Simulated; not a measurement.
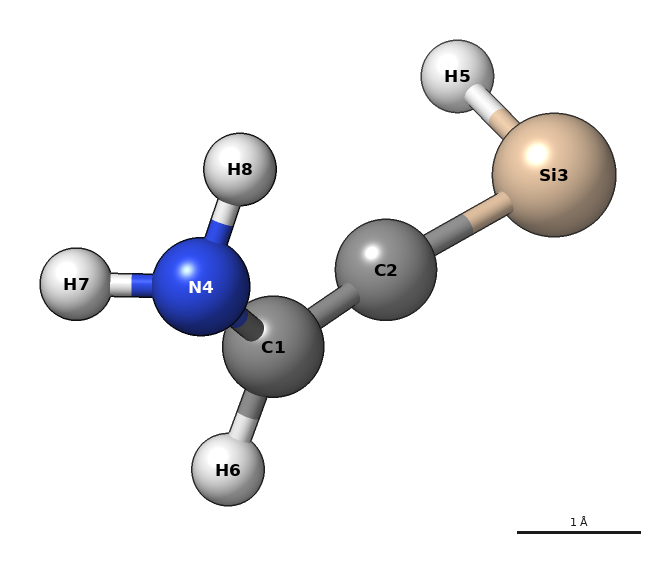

Atoms carry their numbers in the input. State: charge −1, singlet. The geometry was computed by an optimisation with PBE0-D4/def2-TZVPD. No frequency run is at hand to confirm it as a minimum.

**How are the neighbours of atom 4 arranged?**

N4 has 3 neighbours (C1 at 1.44, H7 at 1.02, H8 at 1.01 Å); the arrangement is trigonal pyramidal.

**Describe the coordination of atom 1.**

C1 has 3 neighbours (C2 at 1.32, N4 at 1.44, H6 at 1.10 Å); the arrangement is trigonal planar.

**Describe the coordination of atom 3.**

Si3 has 2 neighbours (C2 at 1.73, H5 at 1.55 Å); the arrangement is bent.

Timing: the PBE0-D4/def2-TZVPD run behind this (8 atoms in its input) needed 16 s of wall time on 2 threads of AMD EPYC 9B45. The host was shared with other jobs. The program was a development build.
